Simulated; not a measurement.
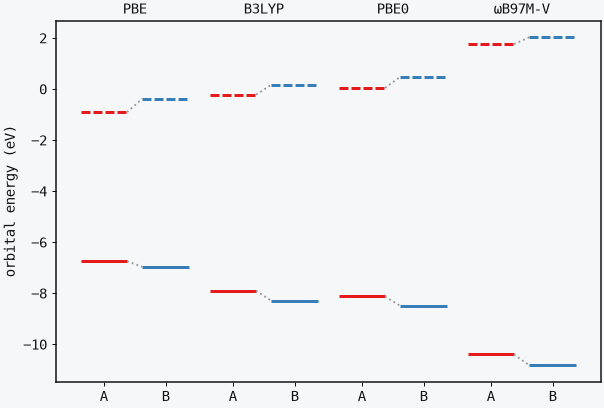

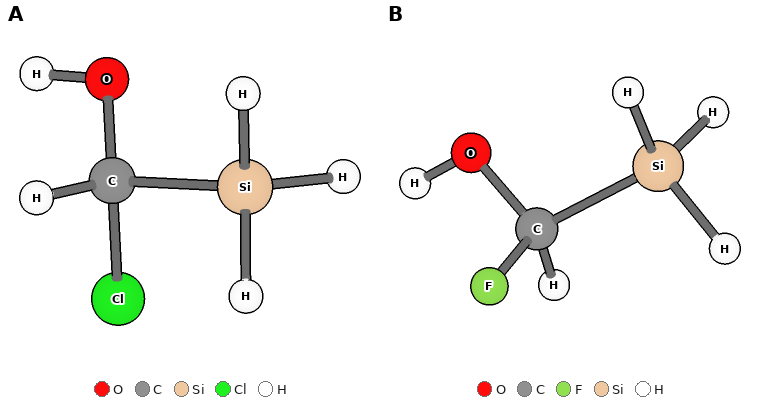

One change: A, CH₅ClOSi (SMILES O[C@H]([SiH3])Cl), becomes B, CH₅FOSi (SMILES O[C@H](F)[SiH3]). Cl on C is replaced by F. HOMO (solid) and LUMO (dashed) computed in def2-TZVPP at PBE0-D4/def2-TZVP geometries, both minima by their frequencies, gas phase. Empty levels above zero depend strongly on the basis.

What does the change do to HOMO and LUMO?

Answer. PBE: the HOMO falls by 0.22 eV, the LUMO rises by 0.53 eV, and the separation goes from 5.84 to 6.59 eV. B3LYP: the HOMO falls by 0.40 eV, the LUMO rises by 0.39 eV, and the separation goes from 7.68 to 8.47 eV. PBE0: the HOMO falls by 0.37 eV, the LUMO rises by 0.44 eV, and the separation goes from 8.17 to 8.98 eV. ωB97M-V: the HOMO falls by 0.43 eV, the LUMO rises by 0.28 eV, and the separation goes from 12.15 to 12.86 eV.

Do the functionals agree on the effect?

Answer. They agree on the direction for both levels; the HOMO shift lies between −0.43 and −0.22 eV and the LUMO shift between 0.28 and 0.53 eV, while the separations themselves differ by up to 6.3 eV between functionals.
